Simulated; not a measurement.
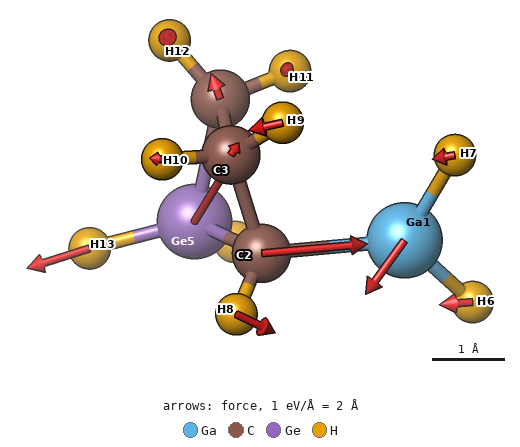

Starting geometry of C₃H₉GaGe with the computed forces as red arrows. A ball-and-stick model, seen from a free direction.

The start comes from GFN2-xTB.

All numbers below come from RKS PBE0-D4/def2-TZVP. Set-up: force threshold 0.005 eV/Å; at most 150 steps.

> Is this structure relaxed? If not, where do the atoms go?

It isn't relaxed: the largest force vector, on the Ge atom, is 0.81 eV/Å. The final displacements have little in common with the starting forces (cosine between the two patterns 0.17). The largest move after the best rigid fit is that of an H atom, 0.94 Å. By element the largest moves are H 0.94 Å, C 0.25 Å, Ge 0.20 Å, Ga 0.19 Å. Near-neighbour distances that change, for instance: C–Ga 2.029 → 1.953 Å, Ge–H 1.520 → 1.546 Å, C–Ge 1.987 → 1.969 Å, Ga–H 1.588 → 1.572 Å. Bond angles that change, for instance: Ga–C–C 103.8° → 118.5°, C–Ga–H 128.0° → 120.0°, Ga–C–H 117.0° → 110.5°. Among other motions, torsion angles change about C–Ga by about 35°. After 13 geometry steps the energy has fallen by 5.38 kcal/mol. The largest force component goes from 0.67 to 0.0022 eV/Å. The run took about 25 s of wall time on a shared GPU.

Hardware used: one NVIDIA H100 GPU, with 2 threads of AMD EPYC 7R13. The host and GPU were shared with other jobs. The program was a development build.
